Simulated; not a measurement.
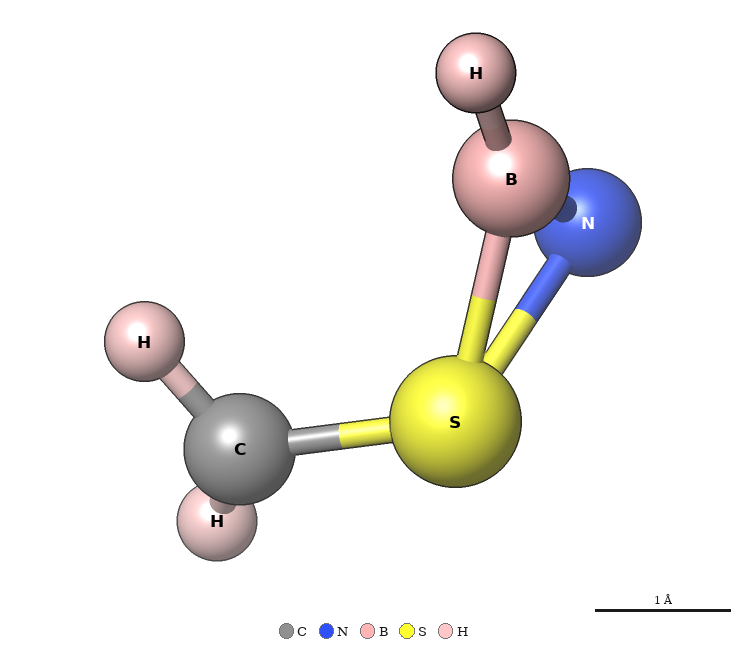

Distant atoms are faded towards the background colour. The species has charge −1 and is a spin singlet. The computed structure is the end point of a PBE0-D4/def2-TZVPD optimisation. No frequency run is at hand to confirm it as a minimum. Masses are those of the most abundant isotopes; constants are for the rigid equilibrium geometry.

Question: What kind of rotor is it, and what are its rotational constants in GHz?

Answer: An asymmetric top (C1): A = 16.2, B = 4.96, C = 4.76 GHz. Ray's parameter κ is −0.97, close to the prolate limit.

A run of the PBE0-D4/def2-TZVPD calculation behind this (7 atoms in its input) needed 48 s on 2 threads of Arm Neoverse V2. The host was shared, and the program was a development build.
